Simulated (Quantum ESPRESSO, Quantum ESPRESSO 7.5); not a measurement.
**2H-MoS2, 1 layer: k-mesh convergence**

Which setting serves for 2H-MoS2, 1 layer? The runs below step through one kind of setting.

Calculated with Quantum ESPRESSO 7.5; plane-wave DFT, PBE, PseudoDojo norm-conserving pseudopotentials.

### Step 1. The structure

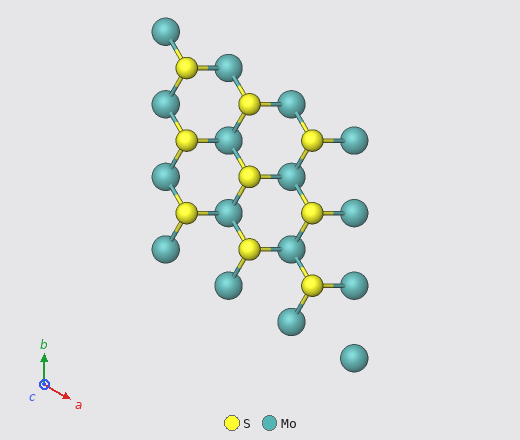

The starting structure, seen from above (sulfur yellow, molybdenum teal). 3×3×1 cells are drawn. Bonds to atoms that aren't drawn are left out. Some periodic images of atoms are drawn too.

The cell holds 3 atoms: 2 S and 1 Mo. Cell: a = 3.180 Å, b = 3.180 Å, c = 20.263 Å, α = 90.0°, β = 90.0°, γ = 120.0°. It derives from MoS2. Vacuum lies along c.

Structure file:

```cif
data_structure
_symmetry_space_group_name_H-M 'P 1'
_symmetry_Int_Tables_number 1
_cell_length_a 3.1800
_cell_length_b 3.1800
_cell_length_c 20.2626
_cell_angle_alpha 90.000
_cell_angle_beta 90.000
_cell_angle_gamma 120.000
_cell_volume 177.45
loop_
_atom_site_label
_atom_site_type_symbol
_atom_site_fract_x
_atom_site_fract_y
_atom_site_fract_z
_atom_site_occupancy
S1 S 0.33333 0.66667 0.91949 1
Mo2 Mo 0.00000 0.00000 0.00000 1
S3 S 0.33333 0.66667 0.08051 1
```

### Step 2. Self-consistent run: 23×23×1 points

The first run is the reference of the series.

The input, c0.in:

```
&control
  prefix = 'c0'
  outdir = './out'
  pseudo_dir = './pseudo'
  calculation = 'scf'
  tprnfor = .true.
/
&system
  ibrav = 0
  nat = 3
  ntyp = 2
  ecutwfc = 72
  ecutrho = 288
  occupations = 'smearing'
  smearing = 'fd'
  degauss = 0.004
  assume_isolated = 'esm'
  esm_bc = 'bc1'
/
&electrons
  conv_thr = 1e-07
  mixing_beta = 0.4
  electron_maxstep = 120
  mixing_mode = 'local-TF'
/
ATOMIC_SPECIES
  S   32.0600  S.dojo-sr-pbe-0.4.1-standard.upf
  Mo  95.9500  Mo.dojo-sr-pbe-0.4.1-standard.upf
CELL_PARAMETERS angstrom
  3.18000000000000 0.00000000000000 0.00000000000000
  -1.59000000000000 2.75396078403451 0.00000000000000
  0.00000000000000 0.00000000000000 20.26259773799958
ATOMIC_POSITIONS crystal
  S   0.333333333333 0.666666666667 -0.080507884038
  Mo  0.000000000000 0.000000000000 0.000000000000
  S   0.333333333333 0.666666666667 0.080507884038
K_POINTS automatic
  23 23 1 0 0 0
```

Started as:

```
$ OMP_NUM_THREADS=1 mpirun -n 4 pw.x -nk 4 -in c0.in > c0.out
```

The log of the run:

```text
Program PWSCF v.7.5 starts
[citation notice left out]

     Parallel version (MPI & OpenMP), running on       4 processor cores
     Number of MPI processes:                 4
     Threads/MPI process:                     1

     MPI processes distributed on     1 nodes
[...]
Current dimensions of program PWSCF are:
     Max number of different atomic species (ntypx) = 10
     Max number of k-points (npk) =  40000
     Max angular momentum in pseudopotentials (lmaxx) =  4
     Message from routine setup:
     using ibrav=0 with symmetry is DISCOURAGED, use correct ibrav instead

     K-points division:     npool     =       4
     Subspace diagonalization in iterative solution of the eigenvalue problem:
     a serial algorithm will be used

     G-vector sticks info
     --------------------
     sticks:   dense  smooth     PW     G-vecs:    dense   smooth      PW
     Sum         721     721    211                98847    98847   15585

     Using Slab Decomposition

     bravais-lattice index     =            0
     lattice parameter (alat)  =       6.0093  a.u.
     unit-cell volume          =    1197.5030 (a.u.)^3
     number of atoms/cell      =            3
     number of atomic types    =            2
     number of electrons       =        26.00
     number of Kohn-Sham states=           17
     kinetic-energy cutoff     =      72.0000  Ry
     charge density cutoff     =     288.0000  Ry
     scf convergence threshold =      1.0E-07
     mixing beta               =       0.4000
     number of iterations used =            8  local-TF  mixing
     Exchange-correlation= PBE
                           (   1   4   3   4   0   0   0)

     Effective Screening Medium Method
     =================================
     Boundary Conditions: Vacuum-Slab-Vacuum
     total charge in unit cell        =   0.0000
     grid points for fit at edges     =        4

     celldm(1)=   6.009329  celldm(2)=   0.000000  celldm(3)=   0.000000
     celldm(4)=   0.000000  celldm(5)=   0.000000  celldm(6)=   0.000000

     crystal axes: (cart. coord. in units of alat)
               a(1) = (   1.000000   0.000000   0.000000 )
               a(2) = (  -0.500000   0.866025   0.000000 )
               a(3) = (   0.000000   0.000000   6.371886 )

     reciprocal axes: (cart. coord. in units 2 pi/alat)
               b(1) = (  1.000000  0.577350 -0.000000 )
               b(2) = (  0.000000  1.154701  0.000000 )
               b(3) = (  0.000000 -0.000000  0.156939 )

     PseudoPot. # 1 for S  read from file:
     ./pseudo/S.dojo-sr-pbe-0.4.1-standard.upf
     Pseudo is Norm-conserving + core correction, Zval =  6.0
     Generated using ONCVPSP code by D. R. Hamann
     Using radial grid of 1146 points,  6 beta functions with:
                l(1) =   0
                l(2) =   0
                l(3) =   1
                l(4) =   1
                l(5) =   2
                l(6) =   2

     PseudoPot. # 2 for Mo read from file:
     ./pseudo/Mo.dojo-sr-pbe-0.4.1-standard.upf
     Pseudo is Norm-conserving + core correction, Zval = 14.0
     Generated using ONCVPSP code by D. R. Hamann
     Using radial grid of 1640 points,  6 beta functions with:
                l(1) =   0
                l(2) =   0
                l(3) =   1
                l(4) =   1
                l(5) =   2
                l(6) =   2

     atomic species   valence    mass     pseudopotential
     S                 6.00    32.06000     S ( 1.00)
     Mo               14.00    95.95000     Mo( 1.00)

     12 Sym. Ops. (no inversion) found

   Cartesian axes

     site n.     atom                  positions (alat units)
         1        S      tau(   1) = (  -0.0000000   0.5773503  -0.5129871  )
         2        Mo     tau(   2) = (   0.0000000   0.0000000   0.0000000  )
         3        S      tau(   3) = (  -0.0000000   0.5773503   0.5129871  )

     number of k points=    56  Fermi-Dirac smearing, width (Ry)=  0.0040
                       cart. coord. in units 2pi/alat
        k(    1) = (   0.0000000   0.0000000   0.0000000), wk =   0.0037807
        k(    2) = (   0.0000000   0.0502044   0.0000000), wk =   0.0226843
        k(    3) = (   0.0000000   0.1004087   0.0000000), wk =   0.0226843
        k(    4) = (   0.0000000   0.1506131   0.0000000), wk =   0.0226843
        k(    5) = (   0.0000000   0.2008175   0.0000000), wk =   0.0226843
        k(    6) = (   0.0000000   0.2510219   0.0000000), wk =   0.0226843
        k(    7) = (   0.0000000   0.3012262   0.0000000), wk =   0.0226843
        k(    8) = (   0.0000000   0.3514306   0.0000000), wk =   0.0226843
        k(    9) = (   0.0000000   0.4016350   0.0000000), wk =   0.0226843
        k(   10) = (   0.0000000   0.4518393   0.0000000), wk =   0.0226843
[...]
k(   56) = (   0.3043478   0.5773503   0.0000000), wk =   0.0226843

     Dense  grid:    98847 G-vectors     FFT dimensions: (  36,  36, 216)

     Estimated max dynamical RAM per process >     167.17 MB

     Estimated total dynamical RAM >     596.29 MB

     Initial potential from superposition of free atoms

     starting charge      25.9985, renormalised to      26.0000

     negative rho (up, down):  4.874E-05 0.000E+00
     Starting wfcs are   18 randomized atomic wfcs

     total cpu time spent up to now is        2.5 secs

     per-process dynamical memory:   113.2 Mb

     Self-consistent Calculation

     iteration #  1     ecut=    72.00 Ry     beta= 0.40
     Davidson diagonalization with overlap
     ethr =  1.00E-02,  avg # of iterations =  2.0

     negative rho (up, down):  1.088E-04 0.000E+00

     total cpu time spent up to now is        8.5 secs

     total energy              =    -184.73286225 Ry
     estimated scf accuracy    <       0.59135024 Ry

     iteration #  2     ecut=    72.00 Ry     beta= 0.40
[...]
negative rho (up, down):  6.376E-04 0.000E+00

[...]
total energy              =    -184.75670533 Ry
     estimated scf accuracy    <       0.14540833 Ry

     iteration #  3     ecut=    72.00 Ry     beta= 0.40
[...]
negative rho (up, down):  7.152E-04 0.000E+00

[...]
total energy              =    -184.90630624 Ry
     estimated scf accuracy    <       0.07761042 Ry

     iteration #  4     ecut=    72.00 Ry     beta= 0.40
[...]
negative rho (up, down):  3.842E-07 0.000E+00

[...]
total energy              =    -184.90087999 Ry
     estimated scf accuracy    <       0.08383247 Ry

     iteration #  5     ecut=    72.00 Ry     beta= 0.40
[...]
negative rho (up, down):  3.871E-07 0.000E+00

[...]
total energy              =    -184.88922744 Ry
     estimated scf accuracy    <       0.06349555 Ry

     iteration #  6     ecut=    72.00 Ry     beta= 0.40
[...]
negative rho (up, down):  7.938E-08 0.000E+00

[...]
total energy              =    -184.88978845 Ry
     estimated scf accuracy    <       0.02733872 Ry

     iteration #  7     ecut=    72.00 Ry     beta= 0.40
[...]
negative rho (up, down):  5.326E-08 0.000E+00

[...]
total energy              =    -184.89061821 Ry
     estimated scf accuracy    <       0.02173506 Ry

     iteration #  8     ecut=    72.00 Ry     beta= 0.40
[...]
negative rho (up, down):  5.010E-07 0.000E+00

[...]
total energy              =    -184.88954244 Ry
     estimated scf accuracy    <       0.01240012 Ry

     iteration #  9     ecut=    72.00 Ry     beta= 0.40
[...]
negative rho (up, down):  1.952E-07 0.000E+00

[...]
total energy              =    -184.89112330 Ry
     estimated scf accuracy    <       0.00453813 Ry

     iteration # 10     ecut=    72.00 Ry     beta= 0.40
[...]
negative rho (up, down):  3.535E-07 0.000E+00

[...]
total energy              =    -184.89352652 Ry
     estimated scf accuracy    <       0.00190350 Ry

     iteration # 11     ecut=    72.00 Ry     beta= 0.40
[...]
negative rho (up, down):  1.966E-07 0.000E+00

[...]
total energy              =    -184.89391508 Ry
     estimated scf accuracy    <       0.00117151 Ry

     iteration # 12     ecut=    72.00 Ry     beta= 0.40
[...]
negative rho (up, down):  2.224E-07 0.000E+00

[...]
total energy              =    -184.89504648 Ry
     estimated scf accuracy    <       0.00061027 Ry

     iteration # 13     ecut=    72.00 Ry     beta= 0.40
[...]
negative rho (up, down):  1.274E-08 0.000E+00

[...]
total energy              =    -184.89653500 Ry
     estimated scf accuracy    <       0.01229646 Ry

     iteration # 14     ecut=    72.00 Ry     beta= 0.40
[...]
negative rho (up, down):  1.950E-08 0.000E+00

[...]
total energy              =    -184.89462055 Ry
     estimated scf accuracy    <       0.00874527 Ry

[...]
iteration # 25     ecut=    72.00 Ry     beta= 0.40
[...]
negative rho (up, down):  3.512E-06 0.000E+00

[...]
total energy              =    -184.89396880 Ry
     estimated scf accuracy    <       0.00003959 Ry

     iteration # 26     ecut=    72.00 Ry     beta= 0.40
[...]
negative rho (up, down):  9.208E-06 0.000E+00

[...]
total energy              =    -184.89397486 Ry
     estimated scf accuracy    <       0.00004681 Ry

     iteration # 27     ecut=    72.00 Ry     beta= 0.40
[...]
negative rho (up, down):  4.212E-05 0.000E+00

[...]
total energy              =    -184.89394999 Ry
     estimated scf accuracy    <       0.00003222 Ry

     iteration # 28     ecut=    72.00 Ry     beta= 0.40
[...]
negative rho (up, down):  1.001E-05 0.000E+00

[...]
total energy              =    -184.89395068 Ry
     estimated scf accuracy    <       0.00000381 Ry

     iteration # 29     ecut=    72.00 Ry     beta= 0.40
[...]
total energy              =    -184.89394470 Ry
     estimated scf accuracy    <       0.00000019 Ry

     iteration # 30     ecut=    72.00 Ry     beta= 0.40
[...]
total energy              =    -184.89393981 Ry
     estimated scf accuracy    <       0.00001712 Ry

     iteration # 31     ecut=    72.00 Ry     beta= 0.40
[...]
total energy              =    -184.89393982 Ry
     estimated scf accuracy    <       0.00000291 Ry

     iteration # 32     ecut=    72.00 Ry     beta= 0.40
[...]
End of self-consistent calculation

          k = 0.0000 0.0000 0.0000 ( 12289 PWs)   bands (ev):

   -66.8054 -40.9253 -40.7012 -40.7012 -19.7716 -18.6835 -11.3177  -8.1199
    -8.1199  -7.8276  -7.0958  -7.0958  -6.1268  -3.1601  -3.1601  -3.0705
    -3.0705

          k = 0.0000 0.0502 0.0000 ( 12300 PWs)   bands (ev):

   -66.8048 -40.9240 -40.7080 -40.7028 -19.7440 -18.6701 -11.2837  -8.1887
    -8.0914  -7.9261  -7.1424  -7.0432  -6.1333  -3.2079  -3.1590  -3.1139
    -3.1006

          k = 0.0000 0.1004 0.0000 ( 12288 PWs)   bands (ev):

   -66.8028 -40.9202 -40.7278 -40.7073 -19.6624 -18.6305 -11.1851  -8.3813
    -8.1534  -8.0075  -7.2720  -6.9632  -6.1597  -3.3788  -3.3121  -3.1843
    -2.9872

          k = 0.0000 0.1506 0.0000 ( 12272 PWs)   bands (ev):

   -66.7996 -40.9142 -40.7592 -40.7145 -19.5300 -18.5664 -11.0326  -8.6632
    -8.4359  -7.8737  -7.4600  -6.9488  -6.2243  -3.6352  -3.3883  -3.3045
    -2.8083

          k = 0.0000 0.2008 0.0000 ( 12282 PWs)   bands (ev):

   -66.7956 -40.9065 -40.7995 -40.7239 -19.3524 -18.4805 -10.8485  -8.9897
    -8.7462  -7.6994  -7.6790  -7.0309  -6.3469  -3.8407  -3.4385  -3.3700
    -2.6092

          k = 0.0000 0.2510 0.0000 ( 12342 PWs)   bands (ev):

   -66.7909 -40.8975 -40.8457 -40.7346 -19.1375 -18.3769 -10.6774  -9.3074
    -9.0746  -7.9056  -7.4983  -7.1883  -6.5241  -3.9414  -3.5631  -3.2455
    -2.4165

[...]
the Fermi energy is    -5.0375 ev

!    total energy              =    -184.89393930 Ry
     estimated scf accuracy    <       0.00000003 Ry
     smearing contrib. (-TS)   =      -0.00000000 Ry
     internal energy E=F+TS    =    -184.89393930 Ry

     The total energy is F=E-TS. E is the sum of the following terms:
     one-electron contribution =     683.25303347 Ry
     hartree contribution      =    -345.95012003 Ry
     xc contribution           =     -33.24363221 Ry
     ewald contribution        =    -488.95322054 Ry

     convergence has been achieved in  32 iterations

     Forces acting on atoms (cartesian axes, Ry/au):

     atom    1 type  1   force =     0.00000000    0.00000000    0.04418091
     atom    2 type  2   force =     0.00000000    0.00000000    0.00000000
     atom    3 type  1   force =     0.00000000    0.00000000   -0.04418091

     Total force =     0.062481     Total SCF correction =     0.000373

[...]
=------------------------------------------------------------------------------=
   JOB DONE.
=------------------------------------------------------------------------------=
[...]
```

Elapsed: 4.4 min, on 4 MPI ranks of Arm Neoverse V1, shared host; peak memory 0.71 GiB.

Read from the output:

- free energy: -2515.6102 eV
- Fermi energy: -5.037 eV
- valence top, on the run's zero: -5.858 eV
- conduction bottom, on the run's zero: -4.162 eV
- gap by band count: 1.696 eV
- vacuum line at the lower end of the cell, over the valence top: 5.858 eV
- vacuum line at the upper end of the cell, over the valence top: 5.858 eV

Electrostatic potential energy of an electron; zero at the highest filled level of the SCF mesh. The potential energy, planar mean by z:

```csv
z (Å),"potential energy, planar mean (eV)"
-10,5.86
-8,5.86
-6,5.86
-4,5.83
-2,-7.21
0,-31.6
2,-7.21
4,5.83
6,5.86
8,5.86
10,5.86
```

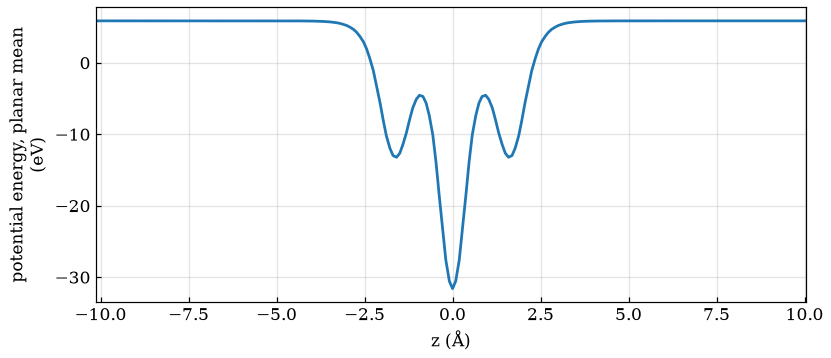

Potential energy, planar mean against z.

The program's own clock; routines nest. Time by routine:

```csv
routine,wall time (s),calls
PWSCF,262,1
electrons,258.8,1
c_bands,205.6,32
cegterg,185.2,448
h_psi,163.4,2586
fftw,152.7,58538
vloc_psi,145.2,2586
sum_band,24.7,32
mix_rho,24.7,32
ffts,16.01,3507
add_vuspsi,9.05,2586
calbec,9.02,2642
h_psi:calbec,8.72,2586
init_us_2,3.5,924
```

The vacuum levels are read from the outermost 0.7 Å of the cell on either side.

The run needed 32 iterations to bring the estimated error under 1e-07 Ry; the largest force on any atom, held or free, is 1.14 eV/Å.

Inside the slab this potential holds the local part of the pseudopotentials, which can be repulsive at the nuclei; only its value in the vacuum has a meaning of its own.

### Step 3. Self-consistent run: 17×17×1 points

c1.in is the input of step 2 with these lines changed:

```diff
@@ -1,3 +1,3 @@
 &control
-  prefix = 'c0'
+  prefix = 'c1'
   outdir = './out'
@@ -37,2 +37,2 @@
 K_POINTS automatic
-  23 23 1 0 0 0
+  17 17 1 0 0 0
```

Started as:

```
$ OMP_NUM_THREADS=1 mpirun -n 4 pw.x -nk 4 -in c1.in > c1.out
```

The log of the run:

```text
[banner, memory and clock lines left out]
Program PWSCF v.7.5 starts
[...]
Message from routine setup:
[...]
number of electrons       =        26.00
     number of Kohn-Sham states=           17
     kinetic-energy cutoff     =      72.0000  Ry
     charge density cutoff     =     288.0000  Ry
[...]
number of k points=    33  Fermi-Dirac smearing, width (Ry)=  0.0040
[...]
Dense  grid:    98847 G-vectors     FFT dimensions: (  36,  36, 216)
[...]
negative rho (up, down):  4.874E-05 0.000E+00
     Starting wfcs are   18 randomized atomic wfcs
[...]
negative rho (up, down):  9.347E-05 0.000E+00
[...]
estimated scf accuracy    <       0.59039259 Ry
[...]
negative rho (up, down):  6.711E-04 0.000E+00
[...]
estimated scf accuracy    <       0.14501926 Ry
[...]
negative rho (up, down):  7.249E-04 0.000E+00
[...]
estimated scf accuracy    <       0.07699889 Ry
[...]
negative rho (up, down):  1.565E-04 0.000E+00
[...]
estimated scf accuracy    <       0.08347211 Ry
[...]
negative rho (up, down):  3.319E-06 0.000E+00
[...]
estimated scf accuracy    <       0.06533365 Ry
[...]
estimated scf accuracy    <       0.02986111 Ry
[...]
estimated scf accuracy    <       0.01787057 Ry
[...]
negative rho (up, down):  4.840E-07 0.000E+00
[...]
estimated scf accuracy    <       0.00869645 Ry
[...]
negative rho (up, down):  1.534E-06 0.000E+00
[...]
estimated scf accuracy    <       0.00169856 Ry
[...]
negative rho (up, down):  1.095E-07 0.000E+00
[...]
estimated scf accuracy    <       0.00091144 Ry
[...]
negative rho (up, down):  2.222E-08 0.000E+00
[...]
estimated scf accuracy    <       0.00082401 Ry
[...]
negative rho (up, down):  7.690E-08 0.000E+00
[...]
estimated scf accuracy    <       0.00134044 Ry
[...]
negative rho (up, down):  1.886E-07 0.000E+00
[...]
estimated scf accuracy    <       0.00051594 Ry
[...]
negative rho (up, down):  6.769E-05 0.000E+00
[...]
estimated scf accuracy    <       0.00209073 Ry
[...]
negative rho (up, down):  1.691E-05 0.000E+00
[...]
estimated scf accuracy    <       0.00058047 Ry
[...]
negative rho (up, down):  2.010E-05 0.000E+00
[...]
estimated scf accuracy    <       0.00015629 Ry
[...]
negative rho (up, down):  3.894E-06 0.000E+00
[...]
estimated scf accuracy    <       0.00002927 Ry
[...]
negative rho (up, down):  3.251E-07 0.000E+00
[...]
estimated scf accuracy    <       0.00003934 Ry
[...]
negative rho (up, down):  2.664E-08 0.000E+00
[...]
estimated scf accuracy    <       0.00026228 Ry
[...]
negative rho (up, down):  8.212E-08 0.000E+00
[...]
estimated scf accuracy    <       0.00065018 Ry
[...]
negative rho (up, down):  4.906E-08 0.000E+00
[...]
estimated scf accuracy    <       0.00091001 Ry
[...]
negative rho (up, down):  8.169E-08 0.000E+00
[...]
estimated scf accuracy    <       0.00085873 Ry
[...]
negative rho (up, down):  1.424E-08 0.000E+00
[...]
estimated scf accuracy    <       0.00088121 Ry
[...]
negative rho (up, down):  6.555E-08 0.000E+00
[...]
estimated scf accuracy    <       0.00084858 Ry
[...]
negative rho (up, down):  3.831E-05 0.000E+00
[...]
estimated scf accuracy    <       0.00084444 Ry
[...]
negative rho (up, down):  3.653E-04 0.000E+00
[...]
estimated scf accuracy    <       0.00013107 Ry
[...]
negative rho (up, down):  1.665E-06 0.000E+00
[...]
estimated scf accuracy    <       0.00033134 Ry
[...]
negative rho (up, down):  2.181E-06 0.000E+00
[...]
estimated scf accuracy    <       0.00009412 Ry
[...]
negative rho (up, down):  1.943E-05 0.000E+00
[...]
estimated scf accuracy    <       0.00015531 Ry
[...]
negative rho (up, down):  1.097E-05 0.000E+00
[...]
estimated scf accuracy    <       0.00003047 Ry
[...]
estimated scf accuracy    <       0.00001225 Ry
[...]
negative rho (up, down):  1.017E-05 0.000E+00
[...]
estimated scf accuracy    <       0.00000748 Ry
[...]
negative rho (up, down):  4.253E-06 0.000E+00
[...]
estimated scf accuracy    <       0.00000073 Ry
[...]
estimated scf accuracy    <       0.00000240 Ry
[...]
negative rho (up, down):  2.278E-07 0.000E+00
[...]
estimated scf accuracy    <       0.00000082 Ry
[...]
the Fermi energy is    -5.0403 ev
!    total energy              =    -184.89393947 Ry
     estimated scf accuracy    <       0.00000002 Ry
     smearing contrib. (-TS)   =      -0.00000000 Ry
     internal energy E=F+TS    =    -184.89393947 Ry
[...]
one-electron contribution =     683.25379701 Ry
     hartree contribution      =    -345.95093691 Ry
     xc contribution           =     -33.24357903 Ry
     ewald contribution        =    -488.95322054 Ry
     convergence has been achieved in  36 iterations
[...]
Total force =     0.061896     Total SCF correction =     0.000388
[...]
```

Run time: 3.1 min. Hardware: 4 MPI ranks; peak memory 0.58 GiB.

Read from the output:

| Property | Result |
| --- | --- |
| Fermi energy | -5.040 eV |
| valence top, on the run's zero | -5.874 eV |
| conduction bottom, on the run's zero | -4.161 eV |
| gap by band count | 1.713 eV |
| vacuum line at the lower end of the cell, over the valence top | 5.874 eV |
| vacuum line at the upper end of the cell, over the valence top | 5.874 eV |

The program's own clock; routines nest. Time by routine:

| routine | wall time (s) | calls |
| --- | --- | --- |
| PWSCF | 184.3 | 1 |
| electrons | 182 | 1 |
| c_bands | 130.5 | 36 |
| cegterg | 115.8 | 324 |
| h_psi | 102.3 | 1716 |
| fftw | 96.54 | 37114 |
| vloc_psi | 90.33 | 1716 |
| mix_rho | 29.44 | 36 |
| ffts | 18.92 | 4147 |
| sum_band | 17.65 | 36 |
| add_vuspsi | 6 | 1716 |
| calbec | 5.92 | 1752 |
| h_psi:calbec | 5.72 | 1716 |
| v_of_rho | 3.8 | 37 |

Counted from each run's own zero (the valence top), the vacuum level differs from the first run's by +17 meV.

(Continued in part 2 of 3.)

[Logs are printed without paths, hosts, clocks, repeated set-up lines and the standing remarks that a program may print on its own settings, such as how far it seeks lower states.]

[Hosts, paths, dates, database ids (printed as entryN), source tags and the programs' standing remarks are cut or masked in the printed files.]

[Maps of the electrostatic potential energy from the unnamed code leave out the sawtooth potential of an applied field or a dipole correction, so their vacuum need not be flat; planar profiles and work functions include it.]
